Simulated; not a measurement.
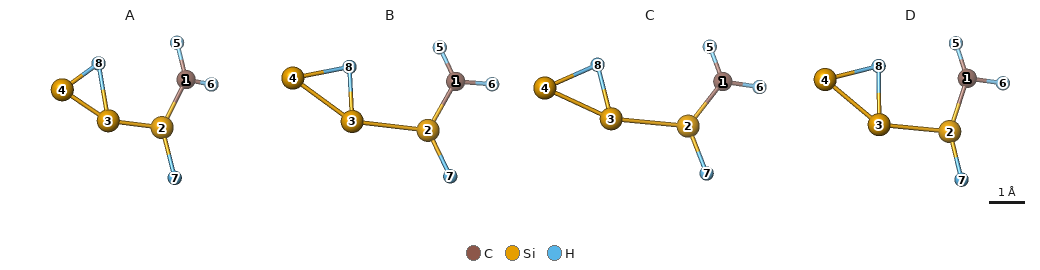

4 geometries from one relaxation of CH4Si3, in shuffled order. Style: ball-and-stick. Shown at a tilt.



Theory: RKS PBE-D4/def2-SVP. Settings: force threshold 0.03 eV/Å; at most 250 steps.

Question: Order the frames from highest to lowest energy.

Answer: A, D, B, C. They are steps 0, 3, 5, 11, at +1715.7 kJ/mol, +127.3 kJ/mol, +7.49 kJ/mol relative to the last. The largest move after the best rigid fit is that of Si4, 1.12 Å. By element the largest moves are Si 1.12 Å, H 0.84 Å, C 0.50 Å. Some distances before and after: Si2–Si3 1.614 → 2.303 Å, Si3–Si4 1.624 → 2.148 Å, Si4–H8 1.372 → 1.757 Å, C1–H6 0.766 → 1.102 Å. Among the angles between lasting bonds that change: Si3–Si4–H8 70.2° → 49.0°, C1–Si2–H7 140.0° → 121.7°, Si2–C1–H5 140.3° → 122.6°. After 10 accepted moves (11 points after the start) the energy has fallen by 1715.7 kJ/mol. The largest force component goes from 29 to 0.013 eV/Å. The line search rejected the trial step at point 10 of the run, counted from 0.

Run time: a run of the calculation behind this (8 atoms in its input) took 29 s on 2 threads of Intel Xeon Platinum 8259CL. Command: `dft run in.yaml --threads 2 --pin off --events-out ev --progress --plain --max-ram 4352MiB`. The host was shared with other jobs. The program was a development build.
